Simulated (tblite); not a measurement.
## Run report: C$_{5}$H$_{11}$BOSi, geometry relaxation (part 1 of 2)

The run: geometry relaxation of C$_{5}$H$_{11}$BOSi, SMILES COCB(C)C#C[SiH3]. Method and program: GFN2-xTB geometry optimisation, gas phase (tblite 0.8.0).

It belongs to a series of runs on one base structure; here: H on B replaced by CH2OCH3.

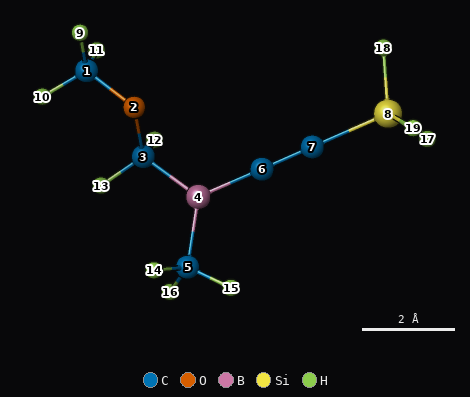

The structure as given in the input (ball-and-stick view, seen at a tilt; atoms are numbered from 1 in the order of the input). Bond lengths as drawn: B–C 1.53 to 1.61 Å, C–C 1.21 Å, C–H 1.10 to 1.12 Å, C–O 1.39 to 1.41 Å, C–Si 1.82 Å and H–Si 1.46 to 1.47 Å.

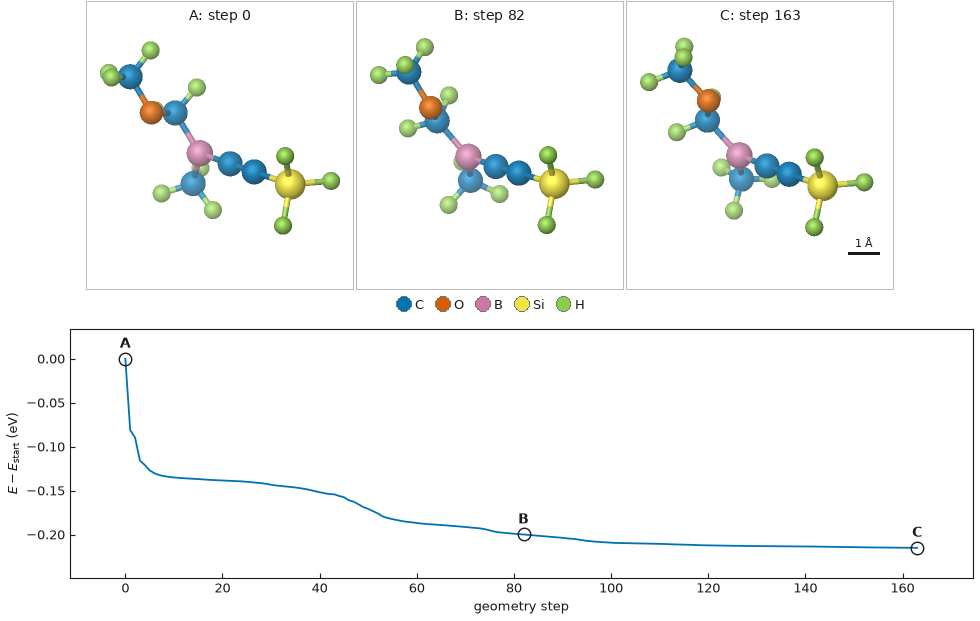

Frames of the relaxation (ball-and-stick view, seen at a tilt) above the curves, on which the letters mark them (steps are counted from 0).

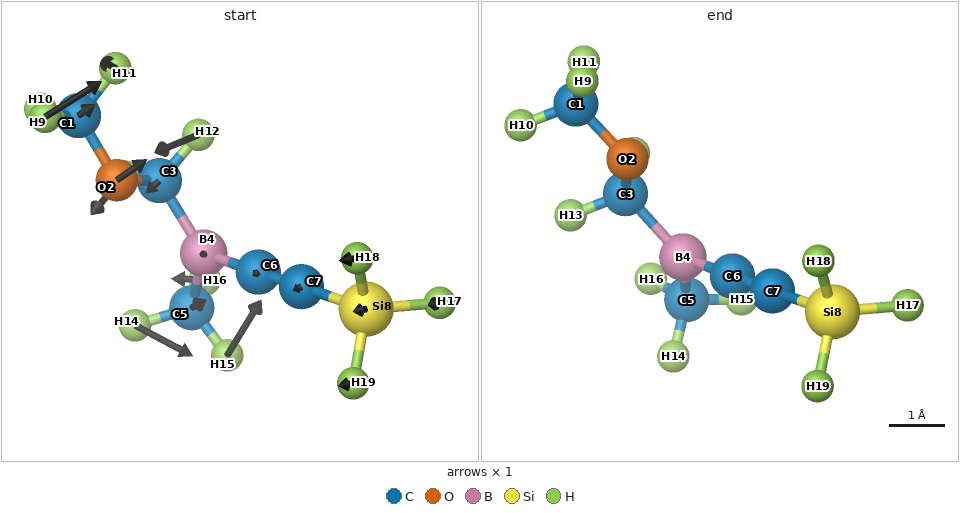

Before (left) and after (right) the relaxation, at one scale (ball-and-stick view, seen at a tilt). The black arrows give the displacements, at true length. H15 moves most after the best rigid fit: 1.42 Å. Largest moves by element: H 1.42 Å, O 0.70 Å, C 0.41 Å, Si 0.29 Å, B 0.11 Å. Among the contacts that change: B4–C5 1.607 → 1.579 Å, B4–C6 1.528 → 1.501 Å, C7–Si8 1.820 → 1.847 Å, C1–H10 1.123 → 1.099 Å. Among the angles that change: B4–C5–H16 109.2° → 113.9°, O2–C3–B4 109.7° → 114.1°, H12–C3–H13 109.4° → 105.1°. After 163 geometry steps the energy has fallen by 0.215 eV. The largest force component goes from 1.2 to 0.008 eV/Å. (Atoms are counted from 1 in the order of the input.)

The input that produced these results follows, with the program's output.

## Input file
```
{"job": {"kind": "relax", "xc": "GFN2-xTB", "basis": "xTB"}, "charge": 0, "multiplicity": 1}
C     -2.816000     1.524100    -0.312700
O     -1.684400     0.951600     0.261400
C     -1.455000    -0.331100    -0.289900
B     -0.156000    -0.954800     0.343300
C     -0.242900    -2.327400     1.174100
C      1.193900    -0.259300     0.171600
C      2.260800     0.297600     0.030900
Si     3.864500     1.133100    -0.171500
H     -2.980000     2.522900     0.143600
H     -3.737200     0.915200    -0.106000
H     -2.692000     1.671600    -1.408300
H     -1.304000    -0.260300    -1.390500
H     -2.329400    -1.002000    -0.075000
H     -0.921700    -2.197300     2.027900
H      0.759400    -2.608900     1.540300
H     -0.634700    -3.125800     0.518000
H      4.704200     0.346300    -1.084300
H      3.638200     2.463000    -0.740100
H      4.522500     1.250700     1.136300
```

The first line tells a small driver script what to run in tblite; the rest is the geometry in Å.

Launched with:
```bash
OMP_NUM_THREADS=1 python <driver script> task.json out
```

## What the program printed
```
step      E/eV     max force
  0    -632.54338    1.361
  1    -632.62446    0.879
  2    -632.63305    2.312
  3    -632.65918    0.486
  4    -632.66425    0.235
  5    -632.67037    0.167
  6    -632.67369    0.140
  7    -632.67573    0.091
  8    -632.67698    0.071
  9    -632.67783    0.071
 10    -632.67846    0.057
 11    -632.67894    0.042
 12    -632.67931    0.049
 13    -632.67961    0.052
 14    -632.67991    0.051
 15    -632.68026    0.044
 16    -632.68067    0.053
 17    -632.68106    0.051
 18    -632.68137    0.041
 19    -632.68161    0.036
 20    -632.68183    0.036
 21    -632.68202    0.031
 22    -632.68222    0.046
 23    -632.68249    0.057
 24    -632.68288    0.055
 25    -632.68336    0.051
 26    -632.68385    0.045
 27    -632.68432    0.062
 28    -632.68490    0.084
 29    -632.68571    0.092
 30    -632.68671    0.078
 31    -632.68754    0.061
 32    -632.68807    0.044
 33    -632.68851    0.048
 34    -632.68907    0.069
 35    -632.68978    0.086
 36    -632.69058    0.074
 37    -632.69148    0.070
 38    -632.69261    0.085
 39    -632.69396    0.082
 40    -632.69527    0.082
 41    -632.69636    0.068
 42    -632.69734    0.102
 43    -632.69757    0.152
 44    -632.69947    0.093
 45    -632.70091    0.092
 46    -632.70433    0.108
 47    -632.70600    0.121
 48    -632.70896    0.150
 49    -632.71212    0.117
 50    -632.71419    0.142
 51    -632.71675    0.121
 52    -632.71941    0.115
 53    -632.72282    0.108
 54    -632.72460    0.080
 55    -632.72587    0.107
 56    -632.72700    0.089
 57    -632.72808    0.066
 58    -632.72894    0.053
 59    -632.72950    0.079
 60    -632.73023    0.085
 61    -632.73089    0.071
 62    -632.73141    0.053
 63    -632.73174    0.054
 64    -632.73206    0.045
 65    -632.73248    0.044
 66    -632.73297    0.049
 67    -632.73340    0.052
 68    -632.73381    0.048
 69    -632.73428    0.051
 70    -632.73483    0.063
 71    -632.73534    0.070
 72    -632.73581    0.068
 73    -632.73633    0.066
 74    -632.73724    0.084
 75    -632.73865    0.101
 76    -632.73998    0.080
 77    -632.74090    0.070
 78    -632.74142    0.075
 79    -632.74205    0.057
 80    -632.74252    0.044
 81    -632.74298    0.034
 82    -632.74330    0.038
 83    -632.74377    0.051
 84    -632.74428    0.044
 85    -632.74481    0.038
 86    -632.74522    0.042
 87    -632.74559    0.046
 88    -632.74601    0.052
 89    -632.74654    0.057
 90    -632.74711    0.060
 91    -632.74771    0.052
 92    -632.74818    0.056
 93    -632.74880    0.052
 94    -632.74970    0.045
 95    -632.75056    0.064
 96    -632.75109    0.071
 97    -632.75156    0.066
 98    -632.75194    0.047
 99    -632.75241    0.034
100    -632.75263    0.036
101    -632.75291    0.036
102    -632.75302    0.029
103    -632.75311    0.021
104    -632.75320    0.023
105    -632.75334    0.029
106    -632.75349    0.058
107    -632.75360    0.089
108    -632.75373    0.025
109    -632.75384    0.048
110    -632.75394    0.048
111    -632.75409    0.031
112    -632.75439    0.030
113    -632.75452    0.039
114    -632.75468    0.033
115    -632.75482    0.027
116    -632.75502    0.032
117    -632.75523    0.038
118    -632.75544    0.036
119    -632.75559    0.034
120    -632.75569    0.038
121    -632.75581    0.029
122    -632.75591    0.023
123    -632.75607    0.021
124    -632.75613    0.020
125    -632.75623    0.018
126    -632.75628    0.018
127    -632.75633    0.016
128    -632.75637    0.014
129    -632.75641    0.015
130    -632.75645    0.012
131    -632.75647    0.012
132    -632.75650    0.011
133    -632.75653    0.015
134    -632.75657    0.015
135    -632.75661    0.015
136    -632.75666    0.013
137    -632.75671    0.013
138    -632.75676    0.016
139    -632.75682    0.018
140    -632.75690    0.018
141    -632.75697    0.016
142    -632.75705    0.019
143    -632.75714    0.025
144    -632.75724    0.020
145    -632.75734    0.020
146    -632.75745    0.017
147    -632.75754    0.021
148    -632.75763    0.022
149    -632.75773    0.020
150    -632.75784    0.015
151    -632.75789    0.016
152    -632.75793    0.016
153    -632.75796    0.016
154    -632.75800    0.015
155    -632.75806    0.018
156    -632.75813    0.030
157    -632.75819    0.027
158    -632.75826    0.015
159    -632.75832    0.014
160    -632.75836    0.018
161    -632.75842    0.018
162    -632.75846    0.013
163    -632.75848    0.009
```

## Trajectory as extended XYZ (Å, eV, eV/Å), 12 of the 164 frames kept, from step=0 to step=163
```
19
Properties=species:S:1:pos:R:3:forces:R:3 step=0 energy=-632.54338
C    -2.8160    1.5241   -0.3127   -0.7850   0.7070   0.0820
O    -1.6844    0.9516    0.2614   -0.2490   0.0240  -0.2740
C    -1.4550   -0.3311   -0.2899   -0.1730  -0.5190   0.0800
B    -0.1560   -0.9548    0.3433    1.1800  -0.4190   0.5330
C    -0.2429   -2.3274    1.1741    0.4170   0.4330  -0.4170
C     1.1939   -0.2593    0.1716   -1.0090  -0.4310   0.1110
C     2.2608    0.2976    0.0309   -0.3040  -0.2090   0.0530
Si    3.8645    1.1331   -0.1715    0.7190   0.3570  -0.0710
H    -2.9800    2.5229    0.1436    0.2230  -0.5160  -0.1530
H    -3.7372    0.9152   -0.1060    0.5780   0.2790  -0.2900
H    -2.6920    1.6716   -1.4083   -0.1400  -0.1960   0.4020
H    -1.3040   -0.2603   -1.3905   -0.3390  -0.0020   0.2410
H    -2.3294   -1.0020   -0.0750    0.2280   0.5160  -0.3920
H    -0.9217   -2.1973    2.0279    0.2290  -0.2100  -0.3280
H     0.7594   -2.6089    1.5403   -0.6220  -0.1160  -0.0650
H    -0.6347   -3.1258    0.5180    0.1540   0.3020   0.5060
H     4.7042    0.3463   -1.0843   -0.0470  -0.0220   0.0230
H     3.6382    2.4630   -0.7401   -0.0140   0.0480  -0.0150
H     4.5225    1.2507    1.1363   -0.0450  -0.0260  -0.0260
19
Properties=species:S:1:pos:R:3:forces:R:3 step=15 energy=-632.68026
C    -2.8386    1.5473   -0.3216    0.0000   0.0130  -0.0040
O    -1.6979    0.9536    0.2335   -0.0090   0.0330  -0.0060
C    -1.4530   -0.3506   -0.2799   -0.0150   0.0290   0.0070
B    -0.1222   -0.9694    0.3676   -0.0100  -0.0050   0.0150
C    -0.2071   -2.3242    1.1649   -0.0010  -0.0250   0.0090
C     1.1825   -0.2521    0.1897   -0.0070  -0.0020   0.0080
C     2.2575    0.2944    0.0389    0.0120   0.0260   0.0040
Si    3.8802    1.1500   -0.1779    0.0180   0.0110   0.0010
H    -2.9543    2.5201    0.1544    0.0180  -0.0120  -0.0030
H    -3.7380    0.9429   -0.1323    0.0290   0.0150  -0.0140
H    -2.7323    1.6841   -1.4072   -0.0110  -0.0080   0.0190
H    -1.3324   -0.2828   -1.3762   -0.0020  -0.0420  -0.0120
H    -2.3446   -0.9733   -0.1013    0.0060  -0.0270   0.0020
H    -0.8939   -2.2076    2.0028   -0.0160  -0.0130  -0.0020
H     0.7409   -2.6755    1.5623    0.0360   0.0150  -0.0190
H    -0.6225   -3.1170    0.5440   -0.0280  -0.0050  -0.0040
H     4.6990    0.3378   -1.0860   -0.0230   0.0150   0.0140
H     3.6472    2.4819   -0.7452    0.0110  -0.0200   0.0070
H     4.5198    1.2497    1.1384   -0.0080   0.0020  -0.0230
19
Properties=species:S:1:pos:R:3:forces:R:3 step=30 energy=-632.68671
C    -2.8090    1.5661   -0.3523   -0.0130   0.0400   0.0150
O    -1.6568    0.9733    0.1716    0.0440  -0.0070   0.0190
C    -1.4660   -0.3655   -0.2620    0.0130  -0.0480   0.0050
B    -0.1350   -0.9707    0.3923    0.0520   0.0100   0.0280
C    -0.1993   -2.3524    1.1486    0.0390   0.0180  -0.0310
C     1.1580   -0.2181    0.2459   -0.0610  -0.0480  -0.0100
C     2.2226    0.3470    0.0866   -0.0360  -0.0150   0.0090
Si    3.8556    1.1710   -0.1661    0.0020  -0.0070   0.0040
H    -2.8961    2.5382    0.1272   -0.0320   0.0690  -0.0120
H    -3.7042    0.9706   -0.1291   -0.0210  -0.0110  -0.0020
H    -2.7395    1.7000   -1.4389   -0.0010  -0.0180  -0.0500
H    -1.3696   -0.3875   -1.3643   -0.0110   0.0180   0.0260
H    -2.3684   -0.9536   -0.0224    0.0240   0.0090   0.0140
H    -0.8424   -2.2678    2.0245   -0.0070   0.0180  -0.0260
H     0.7675   -2.7146    1.4868    0.0160  -0.0230  -0.0120
H    -0.6489   -3.1178    0.5174   -0.0090  -0.0210   0.0150
H     4.6304    0.3260   -1.0777    0.0210  -0.0280  -0.0260
H     3.6666    2.4985   -0.7513   -0.0280   0.0330  -0.0030
H     4.5246    1.2667    1.1322    0.0110   0.0100   0.0360
```

The GFN2-xTB geometry optimisation behind this (19 atoms in its input) took 4.8 s on one thread of Intel Xeon at 2.5 GHz, with a peak memory of 0.18 GiB. The host was shared with other jobs.
